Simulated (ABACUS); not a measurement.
**Hf$_{2}$Pd$_{2}$Se$_{2}$Br$_{2}$O$_{3}$: relaxation of cell and atoms (part 1 of 2)**

- system: Hf$_{2}$Pd$_{2}$Se$_{2}$Br$_{2}$O$_{3}$ (11 atoms in the cell)
- method: Kohn-Sham DFT of a periodic cell, r2SCAN, SG15 ONCV 1.2 PBE (ABACUS 3.10.1)

The structure was built on a prototype by a generator; it need not be a known phase. The run did not end well.

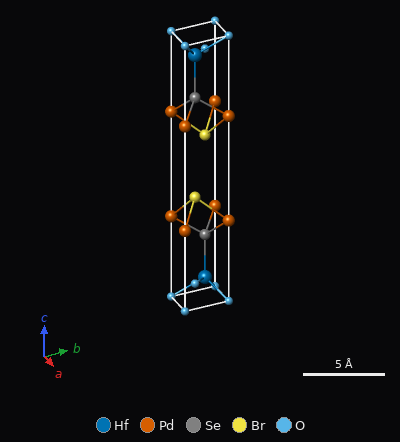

**Figure 1.** The structure as given in the input (ball-and-stick view of the cell of the calculation, seen slightly off an axis).

Input file
```
INPUT_PARAMETERS
suffix              Hf2Pd2Se2Br2O3
calculation         cell-relax
basis_type          pw
pseudo_dir          ./
symmetry            1
dft_functional      MGGA_X_R2SCAN+MGGA_C_R2SCAN
ecutwfc             101
pseudo_rcut         7
nspin               1
nbands              80
ks_solver           dav
smearing_method     fd
smearing_sigma      0.00367493
scf_thr             1e-08
scf_nmax            100
mixing_type         broyden
mixing_beta         0.7
cal_force           1
cal_stress          1
mixing_tau          1
relax_nmax          60
force_thr_ev        0.01
relax_method        cg
out_stru            1
stress_thr          0.2
kpar                4
```

File STRU
```
ATOMIC_SPECIES
Hf 178.4900 Hf_ONCV_PBE-1.2.upf
Pd 106.4200 Pd_ONCV_PBE-1.2.upf
Se 78.9710 Se_ONCV_PBE-1.2.upf
Br 79.9040 Br_ONCV_PBE-1.2.upf
O 15.9990 O_ONCV_PBE-1.2.upf

LATTICE_CONSTANT
1.8897261246

LATTICE_VECTORS
3.7261300000 0.0000000000 0.0000000000
-1.8630600000 3.2269200000 0.0000000000
0.0000000000 0.0000000000 17.0086700000

ATOMIC_POSITIONS
Direct

Hf
0.0
2
0.6666700000 0.3333300000 0.9338500000 1 1 1
0.3333300000 0.6666700000 0.0661500000 1 1 1

Pd
0.0
2
0.0000000000 0.0000000000 0.3029800000 1 1 1
0.0000000000 0.0000000000 0.6970200000 1 1 1

Se
0.0
2
0.3333300000 0.6666700000 0.2264900000 1 1 1
0.6666700000 0.3333300000 0.7735100000 1 1 1

Br
0.0
2
0.6666700000 0.3333300000 0.3986200000 1 1 1
0.3333300000 0.6666700000 0.6013800000 1 1 1

O
0.0
3
0.3333300000 0.6666700000 0.9268900000 1 1 1
0.6666700000 0.3333300000 0.0731100000 1 1 1
0.0000000000 0.0000000000 0.0000000000 1 1 1
```

File KPT
```
K_POINTS
0
Gamma
4 4 1 0 0 0
```

Machine: 4 threads of Intel Xeon @ 2.90GHz (Ice Lake), 176 GiB of memory available, shared host.

Command:
```bash
OMP_NUM_THREADS=1 mpirun -np 4 abacus > log
```

Log
```
ABACUS v3.10.1

               Atomic-orbital Based Ab-initio Computation at UStc

 ------------------------------------------------------------------------------------

 READING GENERAL INFORMATION
                           global_out_dir = OUT.Hf2Pd2Se2Br2O3/
                           global_in_card = INPUT
                               pseudo_dir = ./
                              orbital_dir =
                                    DSIZE = 4
                                    GSIZE = 1

 READING UNITCELL INFORMATION
                                    ntype = 5
                  lattice constant (Bohr) = 1.88973
              lattice constant (Angstrom) = 1

 READING ATOM TYPE 1
                               atom label = Hf
                      L=0, number of zeta = 1
                      L=1, number of zeta = 1
                      L=2, number of zeta = 1
             number of atom for this type = 2

 READING ATOM TYPE 2
                               atom label = Pd
                      L=0, number of zeta = 1
                      L=1, number of zeta = 1
                      L=2, number of zeta = 1
             number of atom for this type = 2

 READING ATOM TYPE 3
                               atom label = Se
                      L=0, number of zeta = 1
                      L=1, number of zeta = 1
                      L=2, number of zeta = 1
             number of atom for this type = 2

 READING ATOM TYPE 4
                               atom label = Br
                      L=0, number of zeta = 1
                      L=1, number of zeta = 1
                      L=2, number of zeta = 1
             number of atom for this type = 2

 READING ATOM TYPE 5
                               atom label = O
                      L=0, number of zeta = 1
                      L=1, number of zeta = 1
                      L=2, number of zeta = 1
             number of atom for this type = 3

                        TOTAL ATOM NUMBER = 11
DIRECT COORDINATES
    atom                   x                   y                   z     mag                  vx                  vy                  vz
taud_Hf1            0.6666700000        0.3333300000        0.9338500000  0.0000        0.0000000000        0.0000000000        0.0000000000
taud_Hf2            0.3333300000        0.6666700000        0.0661500000  0.0000        0.0000000000        0.0000000000        0.0000000000
taud_Pd1            0.0000000000        0.0000000000        0.3029800000  0.0000        0.0000000000        0.0000000000        0.0000000000
taud_Pd2            0.0000000000        0.0000000000        0.6970200000  0.0000        0.0000000000        0.0000000000        0.0000000000
taud_Se1            0.3333300000        0.6666700000        0.2264900000  0.0000        0.0000000000        0.0000000000        0.0000000000
taud_Se2            0.6666700000        0.3333300000        0.7735100000  0.0000        0.0000000000        0.0000000000        0.0000000000
taud_Br1            0.6666700000        0.3333300000        0.3986200000  0.0000        0.0000000000        0.0000000000        0.0000000000
taud_Br2            0.3333300000        0.6666700000        0.6013800000  0.0000        0.0000000000        0.0000000000        0.0000000000
taud_O1            0.3333300000        0.6666700000        0.9268900000  0.0000        0.0000000000        0.0000000000        0.0000000000
taud_O2            0.6666700000        0.3333300000        0.0731100000  0.0000        0.0000000000        0.0000000000        0.0000000000
taud_O3            0.0000000000        0.0000000000        0.0000000000  0.0000        0.0000000000        0.0000000000        0.0000000000

                          Volume (Bohr^3) = 1380.11
                             Volume (A^3) = 204.511

 Lattice vectors: (Cartesian coordinate: in unit of a_0)
             +3.72613                  +0                  +0
             -1.86306            +3.22692                  +0
                   +0                  +0            +17.0087
 Reciprocal vectors: (Cartesian coordinate: in unit of 2 pi/a_0)
            +0.268375           +0.154946                  -0
                   -0           +0.309893                  -0
                   +0                  -0          +0.0587935
 The esolver type has been set to : ksdft_pw

                PAO radial cut off (Bohr) = 7

 Read in pseudopotential file is Hf_ONCV_PBE-1.2.upf
                     pseudopotential type = NC
          exchange-correlation functional = PBE
                 nonlocal core correction = 0
                        valence electrons = 26
                                     lmax = 3
                           number of zeta = 0
                     number of projectors = 8
                           L of projector = 0
                           L of projector = 0
                           L of projector = 1
                           L of projector = 1
                           L of projector = 2
                           L of projector = 2
                           L of projector = 3
                           L of projector = 3
 XC functional updated to : MGGA_X_R2SCAN+MGGA_C_R2SCAN
          exchange-correlation functional = MGGA_X_R2SCAN+MGGA_C_R2SCAN
                PAO radial cut off (Bohr) = 7

 Read in pseudopotential file is Pd_ONCV_PBE-1.2.upf
                     pseudopotential type = NC
          exchange-correlation functional = PBE
                 nonlocal core correction = 0
                        valence electrons = 18
                                     lmax = 2
                           number of zeta = 0
                     number of projectors = 6
                           L of projector = 0
                           L of projector = 0
                           L of projector = 1
                           L of projector = 1
                           L of projector = 2
                           L of projector = 2
 XC functional updated to : MGGA_X_R2SCAN+MGGA_C_R2SCAN
          exchange-correlation functional = MGGA_X_R2SCAN+MGGA_C_R2SCAN
                PAO radial cut off (Bohr) = 7

 Read in pseudopotential file is Se_ONCV_PBE-1.2.upf
                     pseudopotential type = NC
          exchange-correlation functional = PBE
                 nonlocal core correction = 0
                        valence electrons = 6
                                     lmax = 2
                           number of zeta = 0
                     number of projectors = 6
                           L of projector = 0
                           L of projector = 0
                           L of projector = 1
                           L of projector = 1
                           L of projector = 2
                           L of projector = 2
 XC functional updated to : MGGA_X_R2SCAN+MGGA_C_R2SCAN
          exchange-correlation functional = MGGA_X_R2SCAN+MGGA_C_R2SCAN
                PAO radial cut off (Bohr) = 7

 Read in pseudopotential file is Br_ONCV_PBE-1.2.upf
                     pseudopotential type = NC
          exchange-correlation functional = PBE
                 nonlocal core correction = 0
                        valence electrons = 7
                                     lmax = 2
                           number of zeta = 0
                     number of projectors = 6
                           L of projector = 0
                           L of projector = 0
                           L of projector = 1
                           L of projector = 1
                           L of projector = 2
                           L of projector = 2
 XC functional updated to : MGGA_X_R2SCAN+MGGA_C_R2SCAN
          exchange-correlation functional = MGGA_X_R2SCAN+MGGA_C_R2SCAN
                PAO radial cut off (Bohr) = 7

 Read in pseudopotential file is O_ONCV_PBE-1.2.upf
                     pseudopotential type = NC
          exchange-correlation functional = PBE
                 nonlocal core correction = 0
                        valence electrons = 6
                                     lmax = 1
                           number of zeta = 0
                     number of projectors = 4
                           L of projector = 0
                           L of projector = 0
                           L of projector = 1
                           L of projector = 1
 XC functional updated to : MGGA_X_R2SCAN+MGGA_C_R2SCAN
          exchange-correlation functional = MGGA_X_R2SCAN+MGGA_C_R2SCAN
     initial pseudo atomic orbital number = 0

 SETUP THE ELECTRONS NUMBER
            electron number of element Hf = 26
      total electron number of element Hf = 52
            electron number of element Pd = 18
      total electron number of element Pd = 36
            electron number of element Se = 6
      total electron number of element Se = 12
            electron number of element Br = 7
      total electron number of element Br = 14
             electron number of element O = 6
       total electron number of element O = 18
            AUTOSET number of electrons:  = 132
                           occupied bands = 66
                                   NBANDS = 80
                                   NLOCAL = 99

%%%%%%%%%%%%%%%%%%%%%%%%%%%%%%%%%%%%%%%%%%%%%%%%%%%%%%%%%%%%%%%%%%%%%%%%%%%%%%%%%%%%%%%%%%%%%%%%%%%%%%%%%%
 Warning: the number of valence electrons in pseudopotential > 4 for Hf: [Xe] 4f14 5d2 6s2
 Warning: the number of valence electrons in pseudopotential > 10 for Pd: [Kr] 4d10
 Pseudopotentials with additional electrons can yield (more) accurate outcomes, but may be less efficient.
 If you're confident that your chosen pseudopotential is appropriate, you can safely ignore this warning.
%%%%%%%%%%%%%%%%%%%%%%%%%%%%%%%%%%%%%%%%%%%%%%%%%%%%%%%%%%%%%%%%%%%%%%%%%%%%%%%%%%%%%%%%%%%%%%%%%%%%%%%%%%

 SETUP THE PLANE WAVE BASIS
 energy cutoff for charge/potential (unit:Ry) = 404
            fft grid for charge/potential = [ 45, 45, 216 ]
                        fft grid division = [ 1, 1, 1 ]
        big fft grid for charge/potential = [ 45, 45, 216 ]
                                     nbxx = 437400
                                     nrxx = 437400

 SETUP PLANE WAVES FOR CHARGE/POTENTIAL
                    number of plane waves = 189289
                         number of sticks = 1381

 PARALLEL PW FOR CHARGE/POTENTIAL
     PROC   COLUMNS(POT)             PW
        1           1381         189289
 --------------- sum -------------------
        1           1381         189289
                            number of |g| = 47719
                                  max |g| = 36.542
                                  min |g| = 0
```

The ABACUS run behind this (11 atoms in its input, one SCF iteration) was stopped at its time limit after 33 s of wall time on 4 MPI ranks of Intel Xeon Platinum 8375C (Ice Lake). The machine was shared with other jobs, which can slow a run.
